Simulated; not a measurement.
Single-point calculation, with input and output: KMgCl3

System: KMgCl3 (5 atoms in the cell).
Method: DFT, PBE, plane waves, PAW, no spin polarisation.

The structure was built on a prototype by a generator; it need not be a known phase. The geometry comes from this level: r2SCAN (a point of a series of volumes). It belongs to a series of runs on one base structure; here: volume +12%. Figures and captions count atoms from 1; the log counts them from 0 in places.

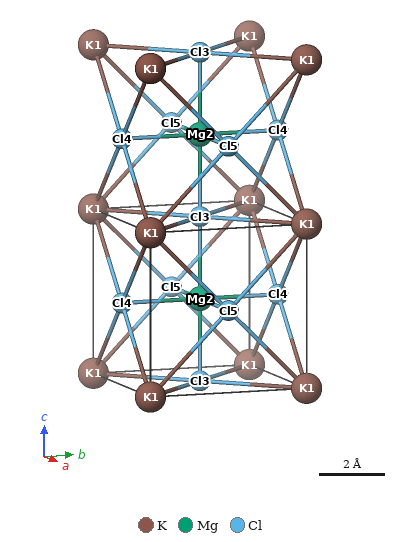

The structure (ball-and-stick view of the cell of the calculation, repeated 1 × 1 × 2, seen slightly off an axis; atoms are numbered from 1 in the order of the input). An atom can appear more than once, as a periodic image.

### Results in brief

| quantity | value |
| --- | --- |
| outcome | converged |
| space group (tolerance 0.01 Å) | Pm-3m (221) |
| electrons treated | 40 |
| free energy | −6709.1305 eV |
| Fermi energy | 3.455 eV |
| gap on the k-point mesh | 3.83 eV |
| pressure | −2.04 GPa |
| largest force (length of the vector) | under 0.001 eV/Å |
| hardware | 2 threads of Arm Neoverse V2, 24 GiB of memory available, shared host |
| peak memory | 0.28 GiB |

### Notes

The program warns: the cutoff is below the recommended one.

### The input
```yaml
crystal:
  lattice:
    - [5.1569486859, 0.0, 0.0]
    - [0.0, 5.1569486859, 0.0]
    - [0.0, 0.0, 5.1569486859]
  atoms:
    - { symbol: K, position: [0.0, 0.0, 0.0] }
    - { symbol: Mg, position: [0.5, 0.5, 0.5] }
    - { symbol: Cl, position: [0.5, 0.5, 0.0] }
    - { symbol: Cl, position: [0.5, 0.0, 0.5] }
    - { symbol: Cl, position: [0.0, 0.5, 0.5] }
kpoints:
  mp_grid: { grid: [2, 2, 2] }
hamiltonian:
  xc: pbe
scf:
  occupations: { method: fermi_dirac, width: 0.02 }
  n_extra_bands: 5
output:
  forces: true
  stress: true
  eigenvalues: true
basis:
  ecutwfc: 260
```

Command:
```bash
dft run input.yaml --threads 2 --pin off --max-ram 3686MiB --backend cpu --events-out ev --progress --plain --runs-dir out
```

### Log
```
Warning: basis.ecutwfc = 260 eV is below the records' recommended 420 eV, and the density's cutoff is lower with it unless basis.ecutrho_ratio is high enough to keep the records' density cutoff: compare with a run at a higher cutoff
scf.n_extra_bands = 5 over 20 filled bands (N_el = 40.0): the run solves 25 bands
Engine: dft, aarch64-unknown-linux-gnu
Pseudopotentials: kind: paw
Pseudopotential: K, paw, valence charge 9, recommended cutoff 420 eV (normal), K.paw
Pseudopotential: Mg, paw, valence charge 10, recommended cutoff 420 eV (normal), Mg.paw
Pseudopotential: Cl, paw, valence charge 7, recommended cutoff 420 eV (normal), Cl.paw
Functional definition: PBE
  parameter kappa = 0.804
  parameter beta = 0.06672455060314922
  exchange = pbe_x(kappa = kappa, mu = beta*pi^2/3)
  correlation = pbe_c(beta = beta)
Crystal: 5 atoms, lattice volume = 137.145 Å³
Basis set: ecut = 260 eV, 1309 PW (Γ), exchange–correlation on 60×60×60 points (8 copies of the dense FFT grid, shifted against one another)
Bands: 25, of which v1, the nominal top of the filled ones, is band 20 counted from 1 (19 counted from 0)
Symmetry: 48 space group operations
Space group: Pm-3m (ITA 221), of the structure as read, at distance tolerance 5.2e-5 Å
k-points: 4 of 8
Non-local potential: K, projectors of the file, l = 0: 3, l = 1: 2, l = 2: 2
Non-local potential: Mg, projectors of the file, l = 0: 3, l = 1: 2, l = 2: 1
Non-local potential: Cl, projectors of the file, l = 0: 2, l = 1: 2, l = 2: 2
PAW form: soft (Blöchl's): semilocal exchange-correlation on the pseudo side does not see the compensation charge
PAW one-centre angular grid: K, 110 points (default); XC on 64 Gauss nodes
PAW one-centre angular grid: Mg, 110 points (default); XC on 64 Gauss nodes
PAW one-centre angular grid: Cl, 110 points (default); XC on 64 Gauss nodes
Initial density: superposition of atomic densities (neutral atoms: chi_scale 0, normalization atom), corrected by the library's trained network
Initial wavefunctions: pseudopotential atomic-orbital guess
Functional: x = pbe(κ = 0.804, μ = 0.2195149727645171), c = pbe(β = 0.06672455060314922)
SCF iter   1: F=—  HF=-6709.127569 eV  |F-HF|=—  |Δ(HF+E_count)|=         —  Δρ=3.94e-3  dr2=4.55e-3  ethr=1.77e-3  ⟨swp⟩=8.5  Hψ=555  notcnv=0
preconditioner: auto → Resta (q_TF=auto, 2.222 Å⁻¹)  ε∞=2.7  [insulator: Δε(μ)=3.818 eV  Ē_g=13.185 eV  σ=0.020 eV  W_gap=1.00  n_scr=26 (ndim 8)  ℏωp=17.4 eV  f_vac=0.058  D(μ)=0.00/eV (n_scr^D=0)  ε∞_Penn≈2.7]
SCF iter   2: F=—  HF=-6709.128228 eV  |F-HF|=—  |Δ(HF+E_count)|=   6.59e-4  Δρ=1.87e-3  dr2=9.23e-4  ethr=1.14e-5  ⟨swp⟩=2.0  Hψ=228  notcnv=0  defer=4
SCF iter   3: F=—  HF=-6709.128976 eV  |F-HF|=—  |Δ(HF+E_count)|=   7.48e-4  Δρ=3.12e-4  dr2=3.56e-5  ethr=2.31e-6  ⟨swp⟩=2.0  Hψ=190  notcnv=0  defer=4
SCF iter   4: F=—  HF=-6709.130517 eV  |F-HF|=—  |Δ(HF+E_count)|=   1.54e-3  Δρ=3.04e-5  dr2=1.25e-6  ethr=8.90e-8  ⟨swp⟩=2.0  Hψ=173  notcnv=0  defer=4
SCF iter   5: F=—  HF=-6709.130517 eV  |F-HF|=—  |Δ(HF+E_count)|=   1.92e-7  Δρ=8.73e-6  dr2=1.15e-7  ethr=3.12e-9  ⟨swp⟩=2.0  Hψ=137  notcnv=0  defer=4
SCF iter   6: F=-6709.130517 eV  HF=-6709.130517 eV  |F-HF|=1.03e-9  |Δ(HF+E_count)|=   6.24e-8  Δρ=1.92e-6  dr2=8.45e-9  ethr=2.50e-10  ⟨swp⟩=8.5  Hψ=432  notcnv=0
SCF 1 converged in 6 iterations: F = -6709.130517 eV  dr2 = 8.45e-9
  greatest PAW one-centre occupation: 1.002 electrons in one spin orbital (limit 2), on the Mg atom at site 1 (counted from 0), in its partial waves of l = 1
SCF converged after 6 iterations
Free energy (F): -6709.130517 eV
Harris-Foulkes:  -6709.130517 eV  (|F-HF|=1.03e-9)
Internal energy: -6709.130517 eV  (E = F + TS)
E sigma→0 (E₀):  -6709.130517 eV
Fermi energy:    3.454999 eV
--- Per-component energies (eV) ---
  E_band       = -563.247662
  E_kinetic    = 814.264049
  E_local      = -3194.543214  (includes V_loc(G=0)·N_el)
  E_nonlocal   = 192.042518
  E_hartree    = 1122.362936
  E_xc         = -486.347869
  E_vxc        = -569.385407  (∫ρ·V_xc dr)
  E_paw        = -3053.306592  (= ΣΔE_a)
  E_vpaw       = -50.353346  (= ΣTr[D̂ρ^β])
  E_aug_tail   = 0.001120  (compensation charges beyond the density's cutoff)
  E_ewald      = -2103.603466
  E_smearing   = -0.000000  (= −TS)
  E_closure    = 0.000000  (closes the sum)
  Σ components = -6709.130517   (vs F -6709.130517, Δ=0.00e0)
--- Forces (eV/Å), atoms counted from 1 ---
  atom   1  K     -0.00000000    -0.00000000     0.00000000
  atom   2  Mg     0.00000000     0.00000000     0.00000000
  atom   3  Cl    -0.00000000     0.00000000    -0.00000000
  atom   4  Cl    -0.00000000    -0.00000000     0.00000000
  atom   5  Cl     0.00000000    -0.00000000     0.00000000
  max |Σ_I F_I| component: 6.76e-24 eV/Å
--- Stress (GPa, compression-positive) ---
       -2.044946       0.000000       0.000000
        0.000000      -2.044946       0.000000
        0.000000       0.000000      -2.044946
  P = ⅓ Tr σ = -2.0449 GPa (-20.449 kbar)
--- Band table (eV) ---
  k-point 0: bands = ["-73.0414", "-39.7909", "-39.7909", "-39.7909", "-26.6106", "-11.8262", "-11.1458", "-11.1458", "-10.0527", "-10.0527", "-10.0527", "-1.0661", "-1.0661", "-1.0661", "0.8995", "0.8995", "0.8995", "1.1145", "1.1145", "1.1145", "5.3538", "6.8897", "8.6887", "8.6887", "9.2073"]
  k-point 1: bands = ["-73.0409", "-39.7873", "-39.7873", "-39.7839", "-26.6097", "-11.6450", "-11.3640", "-11.1399", "-10.0484", "-10.0484", "-10.0126", "-0.8536", "-0.8536", "-0.8247", "0.1377", "0.5776", "0.5776", "0.7213", "1.0070", "1.0070", "7.2796", "8.6051", "9.0055", "9.9073", "10.2975"]
  k-point 2: bands = ["-73.0413", "-39.7906", "-39.7899", "-39.7899", "-26.6098", "-11.3833", "-11.3767", "-11.3767", "-10.0476", "-10.0341", "-10.0341", "-1.7845", "-0.5675", "-0.4527", "0.4951", "0.4951", "0.4963", "0.5436", "0.5436", "1.5121", "9.0834", "9.3532", "9.3532", "9.5028", "10.3100"]
  k-point 3: bands = ["-73.0415", "-39.7922", "-39.7922", "-39.7922", "-26.6097", "-11.3484", "-11.3484", "-11.3484", "-10.0658", "-10.0658", "-10.0658", "-2.5989", "-0.3207", "-0.3207", "-0.3207", "0.5057", "0.5057", "1.5261", "1.5261", "1.5261", "8.1121", "8.2425", "8.2425", "8.2425", "10.8633"]
```

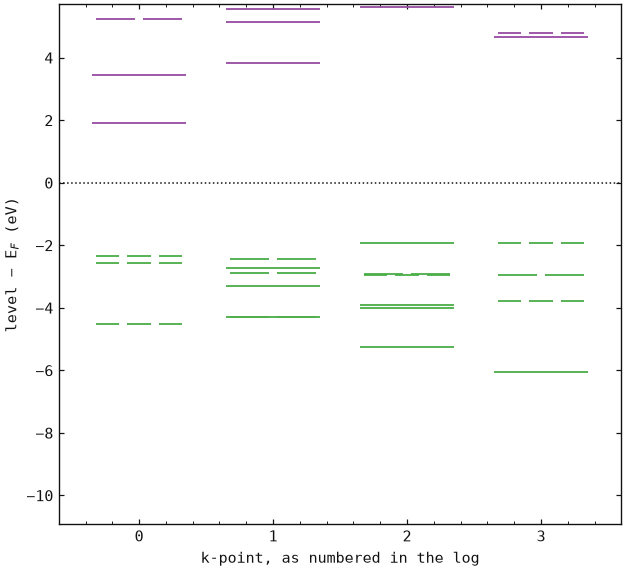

Kohn–Sham levels near the Fermi level (dotted) at the few k-points that the log prints; levels within 0.02 eV of each other stand side by side. Among these points the highest filled and lowest empty levels are 3.83 eV apart, which is the gap on the mesh.

The PBE single point behind this (5 atoms in its input) took 0.45 s of wall time on 2 threads of Arm Neoverse V2. The machine was shared, so the time is rough. The program was a development build.
